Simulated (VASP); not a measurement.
# Run report: H8SO6, molecular dynamics (part 1 of 5)

- system: H8SO6 (disordered cell, 15 atoms in the cell)
- method: Kohn-Sham DFT of a periodic cell, PBE with D3(BJ), VASP PAW PBE potentials, recommended, no spin polarisation (VASP 6.6.1)

It belongs to a series of runs on one base structure; here: dynamics from the start.

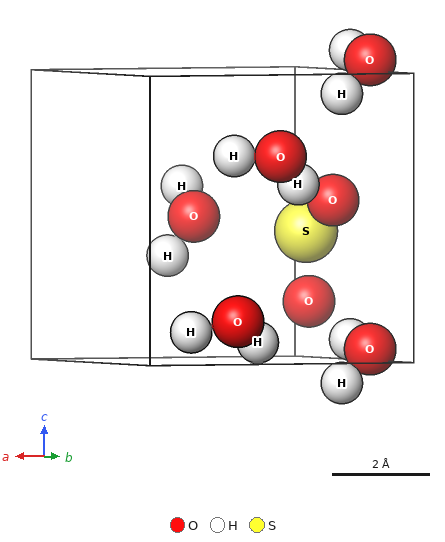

Figure 1. The input geometry (spheres-only view of the cell of the calculation, seen at an oblique angle).

## INCAR
```
ALGO = Fast
EDIFF = 1E-5
ENCUT = 520
GGA = PE
IBRION = 0
ISIF = 2
ISMEAR = -1
ISYM = 0
IVDW = 12
LANGEVIN_GAMMA = 20 20 20
LASPH = True
LCHARG = False
LREAL = Auto
LWAVE = False
MDALGO = 3
NELM = 80
NELMIN = 4
NSW = 40
POTIM = 0.75
PREC = Accurate
RANDOM_SEED = 986026 0 0
SIGMA = 0.02
TEBEG = 1500.0
TEEND = 1500.0
```

## KPOINTS
```
k-points
0
Gamma
  1 1 1
```

## POSCAR
```
H8SO6
1.0
    5.9758290000      0.0000000000      0.0000000000
    0.0000000000      5.9758290000      0.0000000000
    0.0000000000      0.0000000000      5.9758290000
O H S
6 8 1
Direct
    0.4598014500      0.1695654800      0.4915891400
    0.3924757200      0.7495433800      0.7109781700
    0.6385463200      0.9383116300      0.1469378100
    0.0372248500      0.7151523400      0.0407449900
    0.0647506000      0.4640632700      0.5501342900
    0.0576930300      0.2458219700      0.1953908200
    0.5243323300      0.0925193400      0.3547867700
    0.4467165500      0.0403022200      0.5937487700
    0.5250306000      0.6544734800      0.7119245100
    0.2882377800      0.6685485100      0.6122338700
    0.7847986800      0.8688354400      0.1100246500
    0.5232943500      0.8488131100      0.0719454900
    0.1537129800      0.7355938900     -0.0748136500
    0.0400533700      0.5528531000      0.0707912000
    0.0685685800      0.2456010300      0.4389786700
```

Machine: 1 thread of Intel Xeon (Granite Rapids), 64 GiB of memory available, shared host.

Launch command:
```bash
cat potpaw_PBE.64/O/POTCAR potpaw_PBE.64/H/POTCAR potpaw_PBE.64/S/POTCAR > POTCAR
mpirun -np 1 vasp_gam > vasp.out
```

## OSZICAR
```
N       E                     dE             d eps       ncg     rms          rms(c)
DAV:   1     0.484153435825E+03    0.48415E+03   -0.26442E+04    66   0.135E+03
DAV:   2    -0.345905594114E+02   -0.51874E+03   -0.49004E+03    91   0.335E+02
DAV:   3    -0.837359899399E+02   -0.49145E+02   -0.48837E+02    76   0.117E+02
DAV:   4    -0.845711718634E+02   -0.83518E+00   -0.83391E+00    84   0.169E+01
DAV:   5    -0.845871988069E+02   -0.16027E-01   -0.16019E-01    84   0.221E+00    0.382E+01
RMM:   6    -0.759012824583E+02    0.86859E+01   -0.31372E+01    66   0.270E+01    0.191E+01
RMM:   7    -0.759565603952E+02   -0.55278E-01   -0.38642E+00    66   0.874E+00    0.875E+00
RMM:   8    -0.758906790726E+02    0.65881E-01   -0.49036E-01    66   0.384E+00    0.107E+00
RMM:   9    -0.759012571308E+02   -0.10578E-01   -0.13911E-01    69   0.167E+00    0.461E-01
RMM:  10    -0.759050263559E+02   -0.37692E-02   -0.27062E-02    72   0.693E-01    0.210E-01
RMM:  11    -0.759056395350E+02   -0.61318E-03   -0.37428E-03    66   0.348E-01    0.769E-02
RMM:  12    -0.759056897973E+02   -0.50262E-04   -0.94749E-04    66   0.180E-01    0.369E-02
RMM:  13    -0.759056756920E+02    0.14105E-04   -0.37371E-04    69   0.831E-02    0.153E-02
RMM:  14    -0.759056725022E+02    0.31898E-05   -0.79836E-05    58   0.415E-02
      1 T=  1519. E= -.73517563E+02 F= -.76462502E+02 E0= -.76462502E+02  EK= 0.29449E+01 SP= 0.00E+00 SK= 0.00E+00
       N       E                     dE             d eps       ncg     rms          rms(c)
DAV:   1    -0.757954156601E+02    0.11026E+00   -0.95225E+00    84   0.202E+01    0.266E+00
RMM:   2    -0.758123973283E+02   -0.16982E-01   -0.19334E-01    66   0.273E+00    0.776E-01
RMM:   3    -0.758133763699E+02   -0.97904E-03   -0.20692E-02    66   0.917E-01    0.267E-01
RMM:   4    -0.758137607345E+02   -0.38436E-03   -0.43536E-03    66   0.392E-01    0.171E-01
RMM:   5    -0.758138484431E+02   -0.87709E-04   -0.96673E-04    68   0.178E-01    0.721E-02
RMM:   6    -0.758138603600E+02   -0.11917E-04   -0.19412E-04    70   0.747E-02    0.575E-02
RMM:   7    -0.758138597772E+02    0.58277E-06   -0.12796E-04    62   0.582E-02    0.198E-02
RMM:   8    -0.758138569263E+02    0.28509E-05   -0.15707E-05    42   0.209E-02
      2 T=  1518. E= -.73427037E+02 F= -.76370778E+02 E0= -.76370778E+02  EK= 0.29437E+01 SP= 0.00E+00 SK= 0.00E+00
       N       E                     dE             d eps       ncg     rms          rms(c)
DAV:   1    -0.755701942316E+02    0.24367E+00   -0.39066E-01    84   0.638E+00    0.345E-01
RMM:   2    -0.755764752278E+02   -0.62810E-02   -0.65368E-02    66   0.163E+00    0.149E-01
RMM:   3    -0.755768604089E+02   -0.38518E-03   -0.46810E-03    66   0.442E-01    0.108E-01
RMM:   4    -0.755769532978E+02   -0.92889E-04   -0.11759E-03    67   0.188E-01    0.426E-02
RMM:   5    -0.755769714887E+02   -0.18191E-04   -0.24224E-04    72   0.776E-02    0.270E-02
RMM:   6    -0.755769737684E+02   -0.22797E-05   -0.69532E-05    57   0.436E-02
      3 T=  1434. E= -.73354503E+02 F= -.76134065E+02 E0= -.76134065E+02  EK= 0.27796E+01 SP= 0.00E+00 SK= 0.00E+00
       N       E                     dE             d eps       ncg     rms          rms(c)
DAV:   1    -0.752693785694E+02    0.30759E+00   -0.61042E-01    84   0.687E+00    0.366E-01
RMM:   2    -0.752755455178E+02   -0.61669E-02   -0.68499E-02    66   0.164E+00    0.178E-01
RMM:   3    -0.752758982832E+02   -0.35277E-03   -0.45473E-03    66   0.444E-01    0.153E-01
RMM:   4    -0.752759001212E+02   -0.18380E-05   -0.92824E-04    66   0.177E-01    0.641E-02
RMM:   5    -0.752759189736E+02   -0.18852E-04   -0.24419E-04    70   0.838E-02    0.238E-02
RMM:   6    -0.752759160724E+02    0.29012E-05   -0.82531E-05    60   0.473E-02
      4 T=  1314. E= -.73284867E+02 F= -.75833289E+02 E0= -.75833289E+02  EK= 0.25484E+01 SP= 0.00E+00 SK= 0.00E+00
       N       E                     dE             d eps       ncg     rms          rms(c)
DAV:   1    -0.750020787735E+02    0.27384E+00   -0.43848E-01    84   0.615E+00    0.412E-01
RMM:   2    -0.750070522101E+02   -0.49734E-02   -0.59113E-02    66   0.152E+00    0.158E-01
RMM:   3    -0.750072640145E+02   -0.21180E-03   -0.43479E-03    66   0.435E-01    0.958E-02
RMM:   4    -0.750072809594E+02   -0.16945E-04   -0.87917E-04    69   0.163E-01    0.460E-02
RMM:   5    -0.750072828050E+02   -0.18457E-05   -0.14813E-04    66   0.710E-02    0.179E-02
RMM:   6    -0.750072862198E+02   -0.34148E-05   -0.35394E-05    51   0.329E-02
      5 T=  1182. E= -.73272641E+02 F= -.75564801E+02 E0= -.75564801E+02  EK= 0.22922E+01 SP= 0.00E+00 SK= 0.00E+00
       N       E                     dE             d eps       ncg     rms          rms(c)
DAV:   1    -0.748175529459E+02    0.18973E+00   -0.36379E-01    84   0.566E+00    0.245E-01
RMM:   2    -0.748223941948E+02   -0.48412E-02   -0.50890E-02    66   0.143E+00    0.126E-01
RMM:   3    -0.748226425351E+02   -0.24834E-03   -0.36499E-03    67   0.398E-01    0.973E-02
RMM:   4    -0.748226592404E+02   -0.16705E-04   -0.73344E-04    67   0.155E-01    0.470E-02
RMM:   5    -0.748226669782E+02   -0.77378E-05   -0.17117E-04    68   0.717E-02    0.143E-02
RMM:   6    -0.748226694725E+02   -0.24943E-05   -0.41619E-05    54   0.347E-02
      6 T=  1040. E= -.73363671E+02 F= -.75380201E+02 E0= -.75380201E+02  EK= 0.20165E+01 SP= 0.00E+00 SK= 0.00E+00
       N       E                     dE             d eps       ncg     rms          rms(c)
DAV:   1    -0.747141031181E+02    0.10856E+00   -0.27748E-01    84   0.486E+00    0.249E-01
RMM:   2    -0.747184547113E+02   -0.43516E-02   -0.47986E-02    66   0.135E+00    0.167E-01
RMM:   3    -0.747187929481E+02   -0.33824E-03   -0.38970E-03    67   0.381E-01    0.186E-01
RMM:   4    -0.747188536705E+02   -0.60722E-04   -0.86152E-04    70   0.144E-01    0.150E-01
RMM:   5    -0.747188638198E+02   -0.10149E-04   -0.34796E-04    66   0.972E-02    0.473E-02
RMM:   6    -0.747188498100E+02    0.14010E-04   -0.57622E-05    57   0.418E-02    0.270E-02
RMM:   7    -0.747188478873E+02    0.19227E-05   -0.57618E-05    53   0.347E-02
      7 T=   943. E= -.73448715E+02 F= -.75276407E+02 E0= -.75276407E+02  EK= 0.18277E+01 SP= 0.00E+00 SK= 0.00E+00
       N       E                     dE             d eps       ncg     rms          rms(c)
DAV:   1    -0.746973995814E+02    0.21450E-01   -0.45504E-01    83   0.591E+00    0.340E-01
RMM:   2    -0.747031381021E+02   -0.57385E-02   -0.61504E-02    66   0.153E+00    0.169E-01
RMM:   3    -0.747033453402E+02   -0.20724E-03   -0.42269E-03    66   0.441E-01    0.139E-01
RMM:   4    -0.747032962647E+02    0.49076E-04   -0.90678E-04    66   0.182E-01    0.561E-02
RMM:   5    -0.747033040654E+02   -0.78007E-05   -0.17872E-04    69   0.758E-02    0.214E-02
RMM:   6    -0.747033064023E+02   -0.23368E-05   -0.38266E-05    51   0.349E-02
      8 T=   967. E= -.73386221E+02 F= -.75260853E+02 E0= -.75260853E+02  EK= 0.18746E+01 SP= 0.00E+00 SK= 0.00E+00
       N       E                     dE             d eps       ncg     rms          rms(c)
DAV:   1    -0.746686153426E+02    0.34689E-01   -0.34957E-01    84   0.558E+00    0.252E-01
RMM:   2    -0.746741688486E+02   -0.55535E-02   -0.60766E-02    66   0.153E+00    0.174E-01
RMM:   3    -0.746744003294E+02   -0.23148E-03   -0.39994E-03    66   0.425E-01    0.173E-01
RMM:   4    -0.746743906480E+02    0.96813E-05   -0.66671E-04    66   0.157E-01    0.129E-01
RMM:   5    -0.746743734546E+02    0.17193E-04   -0.33720E-04    66   0.104E-01    0.163E-02
RMM:   6    -0.746743757793E+02   -0.23247E-05   -0.64244E-05    63   0.442E-02
      9 T=  1018. E= -.73258895E+02 F= -.75231930E+02 E0= -.75231930E+02  EK= 0.19730E+01 SP= 0.00E+00 SK= 0.00E+00
       N       E                     dE             d eps       ncg     rms          rms(c)
DAV:   1    -0.746244340794E+02    0.49939E-01   -0.31212E-01    83   0.539E+00    0.350E-01
RMM:   2    -0.746296183287E+02   -0.51842E-02   -0.55732E-02    66   0.149E+00    0.151E-01
RMM:   3    -0.746298365490E+02   -0.21822E-03   -0.36145E-03    66   0.416E-01    0.116E-01
RMM:   4    -0.746298336850E+02    0.28639E-05   -0.60750E-04    66   0.156E-01    0.466E-02
RMM:   5    -0.746298394629E+02   -0.57778E-05   -0.11122E-04    66   0.660E-02    0.147E-02
RMM:   6    -0.746298412395E+02   -0.17767E-05   -0.27292E-05    45   0.308E-02
     10 T=   984. E= -.73280363E+02 F= -.75187442E+02 E0= -.75187442E+02  EK= 0.19071E+01 SP= 0.00E+00 SK= 0.00E+00
       N       E                     dE             d eps       ncg     rms          rms(c)
DAV:   1    -0.746112217353E+02    0.18618E-01   -0.32275E-01    75   0.507E+00    0.258E-01
RMM:   2    -0.746152815512E+02   -0.40598E-02   -0.42313E-02    66   0.129E+00    0.120E-01
RMM:   3    -0.746155095385E+02   -0.22799E-03   -0.27050E-03    66   0.355E-01    0.105E-01
RMM:   4    -0.746155242010E+02   -0.14663E-04   -0.45362E-04    66   0.132E-01    0.616E-02
RMM:   5    -0.746155331320E+02   -0.89310E-05   -0.11660E-04    65   0.671E-02    0.112E-02
RMM:   6    -0.746155355919E+02   -0.24599E-05   -0.29508E-05    46   0.301E-02
     11 T=   923. E= -.73383861E+02 F= -.75173139E+02 E0= -.75173139E+02  EK= 0.17893E+01 SP= 0.00E+00 SK= 0.00E+00
       N       E                     dE             d eps       ncg     rms          rms(c)
DAV:   1    -0.747954275532E+02   -0.17989E+00   -0.63129E-01    84   0.631E+00    0.348E-01
RMM:   2    -0.747997064449E+02   -0.42789E-02   -0.49829E-02    66   0.141E+00    0.213E-01
RMM:   3    -0.747997459114E+02   -0.39466E-04   -0.40730E-03    66   0.425E-01    0.138E-01
RMM:   4    -0.747998181251E+02   -0.72214E-04   -0.10022E-03    66   0.187E-01    0.640E-02
RMM:   5    -0.747998208568E+02   -0.27318E-05   -0.15083E-04    65   0.747E-02    0.289E-02
RMM:   6    -0.747998263292E+02   -0.54724E-05   -0.50687E-05    55   0.395E-02
     12 T=  1019. E= -.73381602E+02 F= -.75357420E+02 E0= -.75357420E+02  EK= 0.19758E+01 SP= 0.00E+00 SK= 0.00E+00
       N       E                     dE             d eps       ncg     rms          rms(c)
DAV:   1    -0.750670953760E+02   -0.26727E+00   -0.45864E-01    75   0.610E+00    0.376E-01
RMM:   2    -0.750726531295E+02   -0.55578E-02   -0.63832E-02    66   0.158E+00    0.218E-01
RMM:   3    -0.750727612054E+02   -0.10808E-03   -0.46155E-03    66   0.447E-01    0.144E-01
RMM:   4    -0.750727305459E+02    0.30659E-04   -0.10130E-03    66   0.190E-01    0.706E-02
RMM:   5    -0.750727314598E+02   -0.91389E-06   -0.17195E-04    66   0.827E-02    0.268E-02
RMM:   6    -0.750727329646E+02   -0.15048E-05   -0.47278E-05    54   0.393E-02
     13 T=  1130. E= -.73439322E+02 F= -.75630266E+02 E0= -.75630266E+02  EK= 0.21909E+01 SP= 0.00E+00 SK= 0.00E+00
       N       E                     dE             d eps       ncg     rms          rms(c)
DAV:   1    -0.751916656415E+02   -0.11893E+00   -0.41718E-01    84   0.614E+00    0.351E-01
RMM:   2    -0.751965659250E+02   -0.49003E-02   -0.68236E-02    66   0.167E+00    0.183E-01
RMM:   3    -0.751968366707E+02   -0.27075E-03   -0.49527E-03    66   0.463E-01    0.148E-01
RMM:   4    -0.751968215287E+02    0.15142E-04   -0.76391E-04    66   0.167E-01    0.889E-02
RMM:   5    -0.751968235203E+02   -0.19917E-05   -0.34380E-04    66   0.106E-01    0.206E-02
RMM:   6    -0.751968171726E+02    0.63478E-05   -0.58671E-05    59   0.433E-02
     14 T=  1123. E= -.73576584E+02 F= -.75754331E+02 E0= -.75754331E+02  EK= 0.21777E+01 SP= 0.00E+00 SK= 0.00E+00
       N       E                     dE             d eps       ncg     rms          rms(c)
DAV:   1    -0.751270452739E+02    0.69778E-01   -0.46235E-01    67   0.645E+00    0.377E-01
RMM:   2    -0.751325772637E+02   -0.55320E-02   -0.63377E-02    66   0.162E+00    0.189E-01
RMM:   3    -0.751326752769E+02   -0.98013E-04   -0.41625E-03    66   0.443E-01    0.119E-01
RMM:   4    -0.751326682726E+02    0.70043E-05   -0.95528E-04    66   0.187E-01    0.551E-02
RMM:   5    -0.751326714052E+02   -0.31326E-05   -0.13535E-04    67   0.735E-02    0.261E-02
RMM:   6    -0.751326731192E+02   -0.17140E-05   -0.45808E-05    58   0.407E-02
     15 T=  1060. E= -.73634702E+02 F= -.75690226E+02 E0= -.75690226E+02  EK= 0.20555E+01 SP= 0.00E+00 SK= 0.00E+00
       N       E                     dE             d eps       ncg     rms          rms(c)
DAV:   1    -0.749727338731E+02    0.15994E+00   -0.42369E-01    84   0.570E+00    0.329E-01
RMM:   2    -0.749760120804E+02   -0.32782E-02   -0.49189E-02    66   0.140E+00    0.167E-01
RMM:   3    -0.749761282775E+02   -0.11620E-03   -0.33498E-03    66   0.381E-01    0.110E-01
RMM:   4    -0.749761203047E+02    0.79729E-05   -0.68255E-04    67   0.148E-01    0.599E-02
RMM:   5    -0.749761272823E+02   -0.69776E-05   -0.18630E-04    66   0.801E-02    0.170E-02
RMM:   6    -0.749761279424E+02   -0.66007E-06   -0.38086E-05    51   0.351E-02
     16 T=   982. E= -.73629939E+02 F= -.75533850E+02 E0= -.75533850E+02  EK= 0.19039E+01 SP= 0.00E+00 SK= 0.00E+00
       N       E                     dE             d eps       ncg     rms          rms(c)
DAV:   1    -0.748104042823E+02    0.16572E+00   -0.45587E-01    83   0.573E+00    0.313E-01
RMM:   2    -0.748146240348E+02   -0.42198E-02   -0.47825E-02    66   0.137E+00    0.164E-01
RMM:   3    -0.748148051768E+02   -0.18114E-03   -0.34125E-03    66   0.386E-01    0.109E-01
RMM:   4    -0.748148071509E+02   -0.19742E-05   -0.63856E-04    67   0.148E-01    0.570E-02
RMM:   5    -0.748148087857E+02   -0.16348E-05   -0.14469E-04    66   0.728E-02    0.159E-02
RMM:   6    -0.748148116942E+02   -0.29085E-05   -0.36075E-05    51   0.338E-02
     17 T=   921. E= -.73587049E+02 F= -.75372710E+02 E0= -.75372710E+02  EK= 0.17857E+01 SP= 0.00E+00 SK= 0.00E+00
       N       E                     dE             d eps       ncg     rms          rms(c)
DAV:   1    -0.746761121729E+02    0.13870E+00   -0.44507E-01    76   0.579E+00    0.411E-01
RMM:   2    -0.746803052124E+02   -0.41930E-02   -0.47670E-02    66   0.136E+00    0.169E-01
RMM:   3    -0.746805029849E+02   -0.19777E-03   -0.34574E-03    66   0.391E-01    0.998E-02
RMM:   4    -0.746805056195E+02   -0.26346E-05   -0.60069E-04    67   0.145E-01    0.499E-02
RMM:   5    -0.746805014096E+02    0.42099E-05   -0.14863E-04    66   0.738E-02    0.131E-02
RMM:   6    -0.746805036173E+02   -0.22077E-05   -0.36128E-05    51   0.314E-02
     18 T=   817. E= -.73653555E+02 F= -.75238505E+02 E0= -.75238505E+02  EK= 0.15850E+01 SP= 0.00E+00 SK= 0.00E+00
       N       E                     dE             d eps       ncg     rms          rms(c)
DAV:   1    -0.745685123527E+02    0.11199E+00   -0.37762E-01    84   0.524E+00    0.309E-01
RMM:   2    -0.745719501421E+02   -0.34378E-02   -0.39703E-02    66   0.125E+00    0.158E-01
RMM:   3    -0.745720100888E+02   -0.59947E-04   -0.28942E-03    66   0.360E-01    0.919E-02
RMM:   4    -0.745720092312E+02    0.85755E-06   -0.62822E-04    66   0.148E-01    0.462E-02
RMM:   5    -0.745720065130E+02    0.27182E-05   -0.10288E-04    65   0.622E-02    0.194E-02
RMM:   6    -0.745720075364E+02   -0.10235E-05   -0.42164E-05    51   0.352E-02
     19 T=   688. E= -.73795842E+02 F= -.75130145E+02 E0= -.75130145E+02  EK= 0.13343E+01 SP= 0.00E+00 SK= 0.00E+00
```

Cost: the PBE+D3(BJ) dynamics run behind this (15 atoms in its input) took 3.7 min (wall time) on one MPI rank of Intel Xeon 6975P-C (Granite Rapids). The machine was shared with other jobs.
